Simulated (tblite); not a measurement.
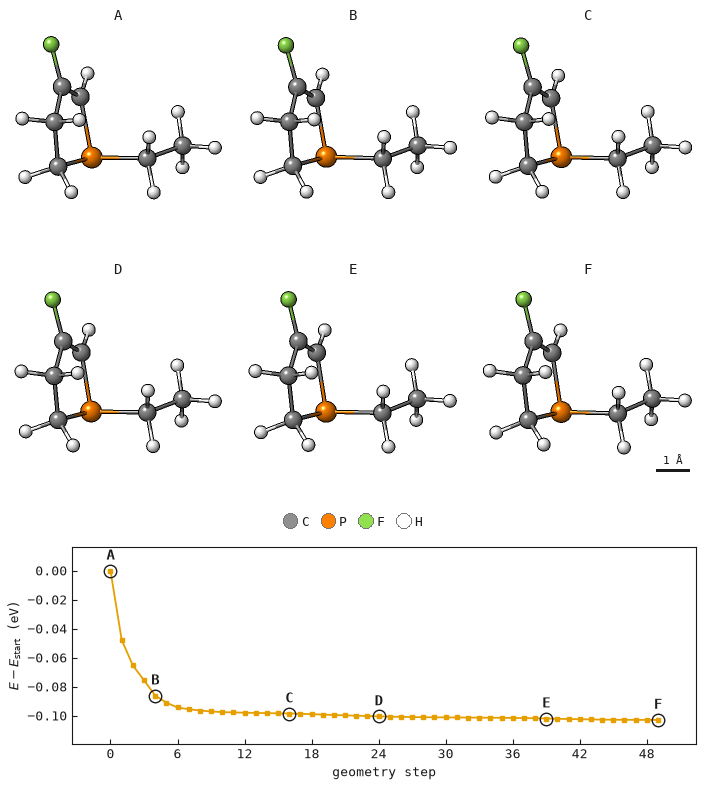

Frames of a relaxation of C6H10FP, marked on the history of the run. Style: ball-and-stick. Shown at a tilt.

Method: GFN2-xTB geometry optimisation, gas phase in tblite. 

Describe the path.

Over 49 geometry steps the energy falls by 0.103 eV. The largest move after the best rigid fit is that of an H atom, 0.15 Å. Largest moves by element: H 0.15 Å, F 0.09 Å, C 0.08 Å, P 0.02 Å. Near-neighbour distances that change, for instance: C–P 1.879 → 1.822 Å, C–P 1.847 → 1.874 Å, C–H 1.116 → 1.094 Å, C–C 1.334 → 1.324 Å. Among the angles between lasting bonds that change: F–C–C 120.8° → 116.7°, C–C–F 119.7° → 123.6°, P–C–H 112.8° → 110.3°. From step 0 to 4: C and F and H atoms move most (0.04 Å), energy −0.086 eV. From step 4 to 16: an H atom moves most (0.04 Å), energy −0.012 eV. From step 16 to 24: the F atom moves most (0.05 Å), energy −0.002 eV. From step 24 to 39: an H atom moves most (0.04 Å), energy −0.001 eV. From step 39 to 49: an H atom moves most (0.04 Å), energy −0.001 eV.

```csv
step,"E − E(0), eV"
0,0.0000
1,-0.0477
2,-0.0653
3,-0.0756
4,-0.0861
5,-0.0910
6,-0.0943
7,-0.0955
8,-0.0964
9,-0.0971
10,-0.0975
12,-0.0979
14,-0.0982
16,-0.0985
18,-0.0989
20,-0.0995
22,-0.1000
24,-0.1005
26,-0.1008
28,-0.1010
31,-0.1012
33,-0.1013
35,-0.1015
37,-0.1016
39,-0.1019
41,-0.1023
43,-0.1026
45,-0.1028
47,-0.1029
49,-0.1029
```
